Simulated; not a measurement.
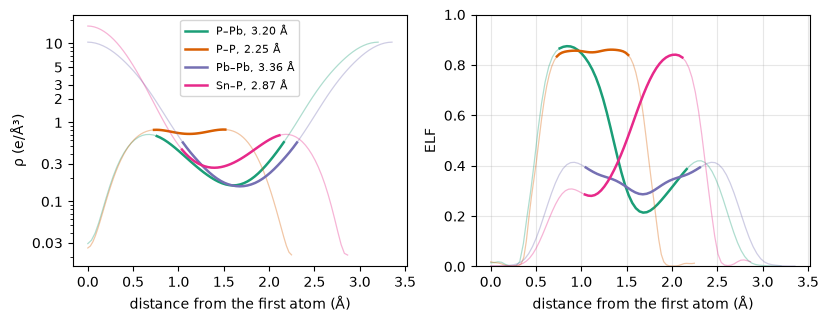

Figure 1: Sn2P4Pb. Valence pseudo-density and electron localisation function along straight lines between neighbouring atoms. Thin, pale parts lie inside the atomic spheres.

Space group Amm2; a cell that goes back to a database of computed crystals (as listed there, or changed since), not necessarily the ambient phase; started from the Nd2Sn4Rh-38 prototype, which need not be the ambient phase.

Level of theory: DFT, r2SCAN+rVV10, plane waves, PAW.

The density is the valence pseudo-density of a PAW calculation; it isn't the true density close to the nuclei.

Compare the contacts.

P–Pb (3.20 Å): the density is about 0.16 e/Å³ at the midpoint; the ELF peaks at about 0.85 in the valence shell of P, 0.8 Å from its nucleus, and drops to about 0.20 between the two atoms.
P–P (2.25 Å): the density is about 0.72 e/Å³ at the midpoint; the ELF peaks at about 0.85 between the atoms.
Pb–Pb (3.36 Å): ρ at the midpoint is about 0.16 e/Å³; the ELF is about 0.30 at the midpoint (no shared electron pair shows on this line).
Sn–P (2.87 Å): ρ is about 0.27 e/Å³ halfway; the ELF peaks at about 0.85 in the valence shell of P, 0.8 Å from its nucleus, and drops to about 0.30 between the two atoms.

The r2SCAN+rVV10 single point behind this (7 atoms in its input) took 61 s (wall time) on 4 threads of Arm Neoverse V1, with a peak memory of 1.2 GiB. The command was `dft run input.yaml --threads 4 --pin off --max-ram 4608MiB --backend cpu --events-out ev --progress --plain --runs-dir out`. The host was shared, and the program was a development build.
